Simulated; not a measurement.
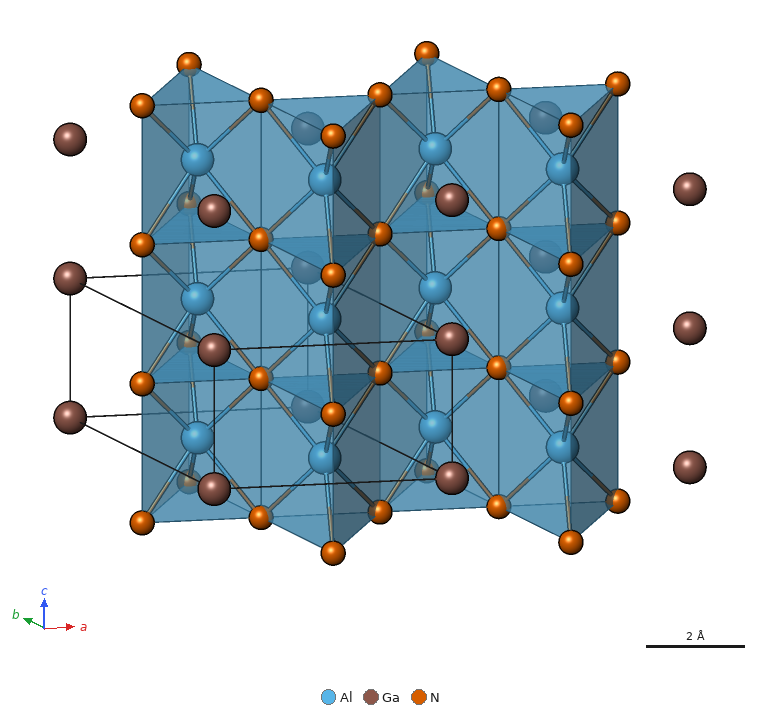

Fig. 1: The input geometry (polyhedral view of the cell of the calculation, repeated 2 × 1 × 2, seen at an oblique angle; polyhedra are completed across the faces of the cell).

# Run report: Al2GaN3, single-point calculation

Al2GaN3 (P6/mmm, 6 atoms in the cell), computed with DFT PBE, scalar-relativistic, plane waves, PAW, spin-polarised.

The structure was made by swapping elements on the sites of another compound; it need not be a known phase. It belongs to a series of runs on one base structure; here: ZrCo3B2 type (P6/mmm, No. 191).

## Output
```
Engine: dft, aarch64-unknown-linux-gnu
Pseudopotentials: kind: paw
Pseudopotential: Al, paw, valence charge 3, recommended cutoff 420 eV (normal), Al.paw
Pseudopotential: Ga, paw, valence charge 13, recommended cutoff 420 eV (normal), Ga.paw
Pseudopotential: N, paw, valence charge 5, recommended cutoff 420 eV (normal), N.paw
Functional definition: PBE
  parameter kappa = 0.804
  parameter beta = 0.06672455060314922
  exchange = pbe_x(kappa = kappa, mu = beta*pi^2/3)
  correlation = pbe_c(beta = beta)
Crystal: 6 atoms, lattice volume = 63.969 Å³
Basis set: ecut = 420 eV, 1229 PW (Γ), exchange–correlation on 72×72×48 points (8 copies of the dense FFT grid, shifted against one another)
Bands: 25, of which v1, the nominal top of the filled ones, is band 17 counted from 1 (16 counted from 0)
Symmetry: 24 space group operations
Space group: P6/mmm (ITA 191), of the structure as read, at distance tolerance 4.0e-5 Å
Magnetic group: BNS 191.233 (UNI 1463), of the structure as read, at distance tolerance 4.0e-5 Å
k-points: 28 of 216
Non-local potential: Al, projectors of the file, l = 0: 2, l = 1: 2, l = 2: 1
Non-local potential: Ga, projectors of the file, l = 0: 2, l = 1: 2, l = 2: 3, l = 3: 1
Non-local potential: N, projectors of the file, l = 0: 2, l = 1: 2, l = 2: 1
PAW form: soft (Blöchl's): semilocal exchange-correlation on the pseudo side does not see the compensation charge
PAW one-centre angular grid: Al, 110 points (default); XC on 64 Gauss nodes
PAW one-centre angular grid: Ga, 590 points (default); XC on 64 Gauss nodes
PAW one-centre angular grid: N, 110 points (default); XC on 64 Gauss nodes
Initial density: superposition of atomic densities (chi_scale 0.1, normalization cell, long waves kept (reshape's long-wave potential 0.09 eV rms))
Starting moments: Σ|m| = 3 μB on 3 of 6 sites
Initial wavefunctions: pseudopotential atomic-orbital guess
Functional: x = pbe(κ = 0.804, μ = 0.2195149727645171), c = pbe(β = 0.06672455060314922)
SCF iter   1: F=—  HF=-6008.084615 eV  |F-HF|=—  |Δ(HF+E_count)|=         —  Δρ=5.19e-2 (↑2.95e-2 ↓5.19e-2)  dr2=3.64e0  dr2_m=2.93e-1  M=1.494 μB ∫|m|=1.734 μB  β_m=0.30  ethr=3.10e-3  ⟨swp⟩=7.4  Hψ=7053  notcnv=0
preconditioner: auto → none  [metal: Δε(μ)=0.057 eV  Ē_g=14.733 eV  σ=0.100 eV  W_gap=0.30  n_scr=8 (ndim 8)  ℏωp=27.1 eV  f_vac=0.000  D(μ)=2.12/eV (n_scr^D=8)  sad-step TF]
SCF iter   2: F=—  HF=-6007.596589 eV  |F-HF|=—  |Δ(HF+E_count)|=   4.88e-1  Δρ=3.51e-2 (↑2.09e-2 ↓3.51e-2)  dr2=1.36e0  dr2_m=2.05e-1  M=1.306 μB ∫|m|=1.523 μB  β_m=0.30  ethr=3.10e-3  ⟨swp⟩=2.9  Hψ=2999  notcnv=0  defer=134
SCF iter   3: F=—  HF=-6007.295517 eV  |F-HF|=—  |Δ(HF+E_count)|=   3.01e-1  Δρ=2.10e-2 (↑2.10e-2 ↓1.76e-2)  dr2=1.36e-1  dr2_m=1.73e-1  M=1.083 μB ∫|m|=1.311 μB  β_m=0.30  ethr=3.10e-3  ⟨swp⟩=2.9  Hψ=2505  notcnv=0  defer=134
SCF iter   4: F=—  HF=-6007.303569 eV  |F-HF|=—  |Δ(HF+E_count)|=   8.05e-3  Δρ=1.38e-2 (↑1.26e-2 ↓1.38e-2)  dr2=1.30e-2  dr2_m=1.00e-1  M=1.036 μB ∫|m|=1.236 μB  β_m=0.30  ethr=3.99e-4  ⟨swp⟩=2.1  Hψ=2947  notcnv=0  defer=136
SCF iter   5: F=—  HF=-6007.333544 eV  |F-HF|=—  |Δ(HF+E_count)|=   3.00e-2  Δρ=1.11e-2 (↑1.11e-2 ↓1.01e-2)  dr2=2.57e-3  dr2_m=6.43e-2  M=0.989 μB ∫|m|=1.166 μB  β_m=0.30  ethr=3.82e-5  ⟨swp⟩=1.6  Hψ=1626  notcnv=0  defer=134
SCF iter   6: F=—  HF=-6007.353357 eV  |F-HF|=—  |Δ(HF+E_count)|=   1.98e-2  Δρ=8.20e-3 (↑8.10e-3 ↓8.20e-3)  dr2=3.41e-4  dr2_m=3.87e-2  M=0.967 μB ∫|m|=1.121 μB  β_m=0.30  ethr=7.57e-6  ⟨swp⟩=2.4  Hψ=2203  notcnv=0  defer=134
SCF iter   7: F=—  HF=-6007.364724 eV  |F-HF|=—  |Δ(HF+E_count)|=   1.14e-2  Δρ=6.41e-3 (↑6.38e-3 ↓6.41e-3)  dr2=7.79e-5  dr2_m=2.40e-2  M=0.948 μB ∫|m|=1.083 μB  β_m=0.30  ethr=1.00e-6  ⟨swp⟩=2.0  Hψ=2231  notcnv=0  defer=134
Mixer restart at iter 7: flushing history
spin-set hold released at iteration 7 (site moments contracting): the magnetisation degrees of freedom join the quasi-Newton model from the next iteration; the mixer history was flushed
SCF iter   8: F=—  HF=-6007.371539 eV  |F-HF|=—  |Δ(HF+E_count)|=   6.81e-3  Δρ=5.15e-3 (↑5.15e-3 ↓5.08e-3)  dr2=6.86e-5  dr2_m=1.53e-2  M=0.930 μB ∫|m|=1.051 μB  β_m=0.55  ethr=2.29e-7  ⟨swp⟩=2.1  Hψ=2241  notcnv=0  defer=134
SCF iter   9: F=—  HF=-6007.383933 eV  |F-HF|=—  |Δ(HF+E_count)|=   1.24e-2  Δρ=1.80e-3 (↑1.31e-3 ↓1.80e-3)  dr2=4.00e-4  dr2_m=1.39e-3  M=0.847 μB ∫|m|=0.918 μB  β_m=0.66  ethr=2.02e-7  ⟨swp⟩=3.0  Hψ=2976  notcnv=0  defer=134
SCF iter  10: F=—  HF=-6007.385326 eV  |F-HF|=—  |Δ(HF+E_count)|=   1.39e-3  Δρ=1.29e-3 (↑1.29e-3 ↓7.51e-4)  dr2=4.40e-4  dr2_m=5.77e-4  M=0.801 μB ∫|m|=0.858 μB  β_m=0.79  ethr=2.02e-7  ⟨swp⟩=2.6  Hψ=2477  notcnv=0  defer=134
SCF iter  11: F=—  HF=-6007.386043 eV  |F-HF|=—  |Δ(HF+E_count)|=   7.17e-4  Δρ=5.70e-4 (↑3.66e-4 ↓5.70e-4)  dr2=1.31e-4  dr2_m=1.08e-4  M=0.759 μB ∫|m|=0.803 μB  β_m=0.89  ethr=2.02e-7  ⟨swp⟩=2.5  Hψ=2464  notcnv=0  defer=134
SCF iter  12: F=—  HF=-6007.386321 eV  |F-HF|=—  |Δ(HF+E_count)|=   2.78e-4  Δρ=3.62e-4 (↑3.62e-4 ↓2.85e-4)  dr2=1.07e-4  dr2_m=2.77e-5  M=0.722 μB ∫|m|=0.762 μB  β_m=0.72  ethr=2.02e-7  ⟨swp⟩=2.3  Hψ=2344  notcnv=0  defer=134
SCF iter  13: F=—  HF=-6007.386292 eV  |F-HF|=—  |Δ(HF+E_count)|=   2.89e-5  Δρ=1.28e-4 (↑1.27e-4 ↓1.28e-4)  dr2=5.43e-7  dr2_m=9.38e-6  M=0.705 μB ∫|m|=0.743 μB  β_m=0.86  ethr=2.02e-7  ⟨swp⟩=2.0  Hψ=2227  notcnv=0  defer=133
SCF iter  14: F=—  HF=-6007.386305 eV  |F-HF|=—  |Δ(HF+E_count)|=   1.36e-5  Δρ=6.34e-5 (↑6.34e-5 ↓4.24e-5)  dr2=8.60e-7  dr2_m=1.52e-6  M=0.692 μB ∫|m|=0.731 μB  β_m=0.86  ethr=1.60e-9  ⟨swp⟩=3.1  Hψ=2720  notcnv=0  defer=133
SCF iter  15: F=—  HF=-6007.386308 eV  |F-HF|=—  |Δ(HF+E_count)|=   2.93e-6  Δρ=2.46e-5 (↑1.97e-5 ↓2.46e-5)  dr2=1.28e-7  dr2_m=2.72e-7  M=0.687 μB ∫|m|=0.727 μB  β_m=0.93  ethr=1.60e-9  ⟨swp⟩=2.2  Hψ=2279  notcnv=0  defer=133
iter 16 did not close the SCF: its close was put off for a magnetic moment that had not settled (scf_convergence_deferred on its scf_iter line)
SCF iter  16: F=-6007.386309 eV  HF=-6007.386309 eV  |F-HF|=1.07e-8  |Δ(HF+E_count)|=   4.46e-7  Δρ=6.11e-6 (↑5.82e-6 ↓6.11e-6)  dr2=1.27e-8  dr2_m=1.90e-8  M=0.685 μB ∫|m|=0.725 μB  β_m=0.97  ethr=2.94e-10  ⟨swp⟩=9.8  Hψ=7123  notcnv=0
iter 17 did not close the SCF: its close was put off for a magnetic moment that had not settled (scf_convergence_deferred on its scf_iter line)
SCF iter  17: F=-6007.386309 eV  HF=-6007.386309 eV  |F-HF|=5.41e-10  |Δ(HF+E_count)|=   3.77e-8  Δρ=2.15e-6 (↑2.15e-6 ↓1.92e-6)  dr2=1.71e-9  dr2_m=1.67e-9  M=0.685 μB ∫|m|=0.725 μB  β_m=0.88  ethr=3.74e-11  ⟨swp⟩=1.4  Hψ=3915  notcnv=0
SCF iter  18: F=-6007.386309 eV  HF=-6007.386309 eV  |F-HF|=1.67e-10  |Δ(HF+E_count)|=   4.21e-9  Δρ=8.40e-7 (↑8.40e-7 ↓5.76e-7)  dr2=1.78e-10  dr2_m=2.73e-10  M=0.686 μB ∫|m|=0.726 μB  ethr=5.02e-12  ⟨swp⟩=1.0  Hψ=3858  notcnv=0
SCF 1 converged in 18 iterations: F = -6007.386309 eV  dr2 = 1.78e-10
  greatest PAW one-centre occupation: 0.995 electrons in one spin orbital (limit 2), on the Ga atom at site 2 (counted from 0), in its partial waves of l = 2
```

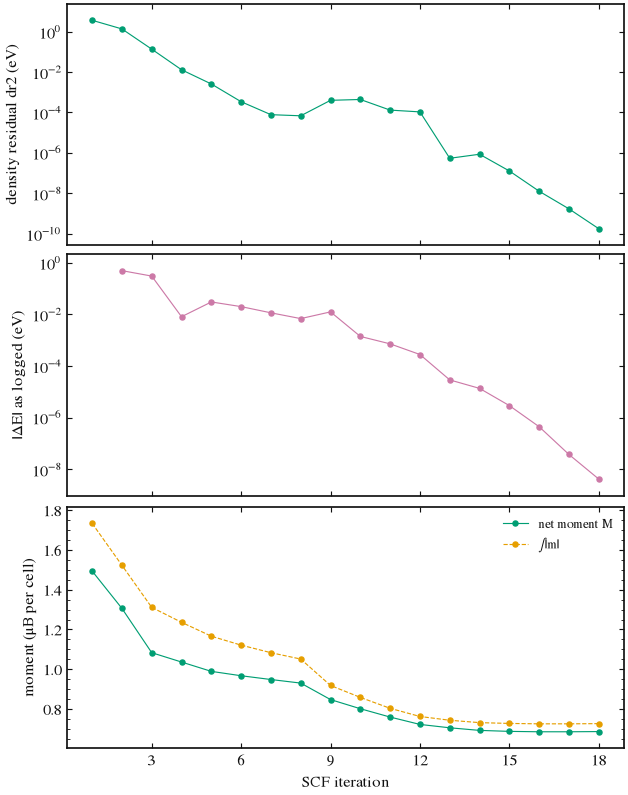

Fig. 2: Convergence of the self-consistent field: density residual dr2, size of the energy change and magnetic moment against the SCF iteration. The residual comes down, with one marked jump up, by a factor of about 6, at step 9. The net moment goes from 1.5 to 0.7 μB per cell.

```
SCF converged after 18 iterations
Magnetization: 0.6856 μB (17.3428 up, 16.6572 down)
Absolute magnetization: 0.7254 μB (∫|ρ↑−ρ↓|, with the PAW one-centre terms)
Spin contamination: 0.0075 ħ² per cell (⟨S²⟩ above its minimum at these occupations)
Per-site moments (μB) at R_I (Å): [(-0.0008913929512317256, 0.8614099712034087), (-0.0008913929512317233, 0.8614099712034087), (-0.0020156699160380387, 1.1682693308122423), (0.20532079911879783, 0.8614099712034087), (0.20532079911879733, 0.8614099712034089), (0.2053207991187973, 0.8614099712034087)]
Free energy (F): -6007.386309 eV
Harris-Foulkes:  -6007.386309 eV  (|F-HF|=1.67e-10)
Internal energy: -6007.371199 eV  (E = F + TS)
E sigma→0 (E₀):  -6007.378754 eV
Entropy (-TS):   -0.015110 eV (-2.518 meV/atom)
Fermi energy:    10.241718 eV
--- Per-component energies (eV) ---
  E_band       = 32.570969
  E_kinetic    = 551.711909
  E_local      = -2409.009824  (includes V_loc(G=0)·N_el)
  E_nonlocal   = 575.995478
  E_hartree    = 1060.908952
  E_xc         = -331.148675
  E_vxc        = -347.751353  (∫ρ·V_xc dr)
  E_paw        = -3295.176562  (= ΣΔE_a)
  E_vpaw       = -460.193230  (= ΣTr[D̂ρ^β])
  E_aug_tail   = 0.000171  (compensation charges beyond the density's cutoff)
  E_ewald      = -2160.652647
  E_smearing   = -0.015110  (= −TS)
  E_closure    = 0.000000  (closes the sum)
  Σ components = -6007.386309   (vs F -6007.386309, Δ=0.00e0)
--- Forces (eV/Å), atoms counted from 1 ---
  atom   1  Al     0.00000000     0.00000000     0.00000000
  atom   2  Al     0.00000000    -0.00000000     0.00000000
  atom   3  Ga    -0.00000000     0.00000000     0.00000000
  atom   4  N     -0.00000000     0.00000000     0.00000000
  atom   5  N      0.00000000    -0.00000000     0.00000000
  atom   6  N      0.00000000    -0.00000000     0.00000000
  max |Σ_I F_I| component: 9.25e-18 eV/Å
--- Stress (GPa, compression-positive) ---
       22.219623      -0.000000       0.000000
        0.000000      22.219623       0.000000
        0.000000       0.000000     -47.514246
  P = ⅓ Tr σ = -1.0250 GPa (-10.250 kbar)
--- Band table (eV; the first three rows and the last of 56) ---
  k-point 0 ↑: bands = ["-7.3328", "-5.0099", "-5.0099", "-4.9605", "-4.8133", "-4.8133", "-3.5509", "-3.5509", "1.6286", "4.0742", "4.0742", "4.3232", "5.9094", "8.0859", "8.0859", "10.3635", "10.3635", "10.5113", "11.9368", "14.4453", "14.4453", "14.9733", "14.9733", "18.4895", "18.9186"]
  k-point 1 ↑: bands = ["-7.0677", "-4.9798", "-4.9798", "-4.9210", "-4.8342", "-4.8342", "-3.4119", "-3.4119", "1.8649", "3.1442", "4.4098", "4.4098", "6.0130", "6.9704", "6.9704", "10.4136", "10.4136", "10.5890", "13.3608", "13.3608", "13.6146", "15.2833", "16.3118", "16.3118", "16.5401"]
  k-point 2 ↑: bands = ["-6.4155", "-4.9285", "-4.9285", "-4.8752", "-4.8752", "-4.8499", "-3.0779", "-3.0779", "1.0361", "2.4101", "5.2789", "5.2789", "5.2854", "5.2854", "7.1087", "10.4482", "10.4482", "10.7534", "11.3466", "11.3466", "12.3932", "12.6696", "17.4587", "18.4988", "18.4988"]
  k-point 27 ↓: bands = ["-5.0657", "-5.0657", "-4.8995", "-4.8995", "-4.8085", "-4.2518", "-4.2518", "-2.7111", "2.0168", "2.0168", "3.2117", "6.0517", "6.0517", "6.1440", "7.2885", "9.5229", "9.5229", "9.7859", "12.9807", "12.9807", "13.1351", "15.0736", "15.0736", "19.4302", "20.0126"]
--- Löwdin populations: 6 sites ---
  site symbol       q [e]    m [muB]
     0     Al      1.9995    -0.0198
     1     Al      1.9995    -0.0198
     2     Ga     12.6850    -0.0109
     3      N      5.6913     0.2448
     4      N      5.6913     0.2448
     5      N      5.6913     0.2448
  spilling = 0.007115 (of n_electrons = 34.000000)
```

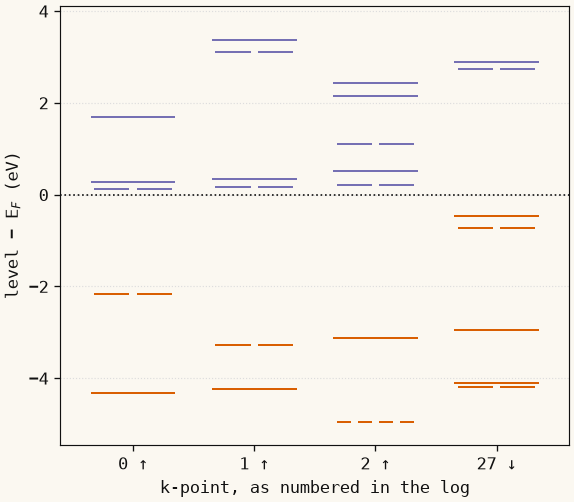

Fig. 3: Kohn–Sham levels near the Fermi level (dotted) at the few k-points that the log prints; levels within 0.02 eV of each other stand side by side. The system is metallic on the full mesh.

The run was set up as follows.

## Input file
```yaml
crystal:
  lattice:
    - [4.905459001, 0.0, 0.0]
    - [-2.4527295005, 4.248252112, 0.0]
    - [0.0, 0.0, 3.0695689461]
  atoms:
    - { symbol: Al, position: [0.3333333333, 0.6666666667, 0.0] }
    - { symbol: Al, position: [0.6666666667, 0.3333333333, 0.0] }
    - { symbol: Ga, position: [0.0, 0.0, 0.0] }
    - { symbol: "N", position: [0.5, 0.0, 0.5], spin: 1.0 }
    - { symbol: "N", position: [0.5, 0.5, 0.5], spin: 1.0 }
    - { symbol: "N", position: [0.0, 0.5, 0.5], spin: 1.0 }
basis:
  ecutwfc: 420
kpoints:
  mp_grid: { grid: [6, 6, 6] }
hamiltonian:
  xc: pbe
scf:
  occupations: { method: gaussian, width: 0.1 }
  lower_state_search: "off"
output:
  forces: true
  stress: true
  eigenvalues: true
  populations: true
magnetization:
  spin_polarized: true
```

Command:
```bash
dft run input.yaml --threads 1 --pin off --max-ram 2560MiB --backend cpu --events-out ev --progress --plain --runs-dir out
```

## Key numbers

```csv
quantity,value
outcome,converged
space group (tolerance 0.01 Å),P6/mmm (191)
electrons treated,34
free energy,−6007.3863 eV
Fermi energy,10.242 eV
gap on the k-point mesh,none (metallic)
net moment of the cell,0.69 μB
integrated absolute moment,0.73 μB
pressure,−1.02 GPa
largest force (length of the vector),under 0.001 eV/Å
hardware,"1 thread of Arm Neoverse N1, 24 GiB of memory available, shared host"
wall time,21 s
peak memory,0.37 GiB
```
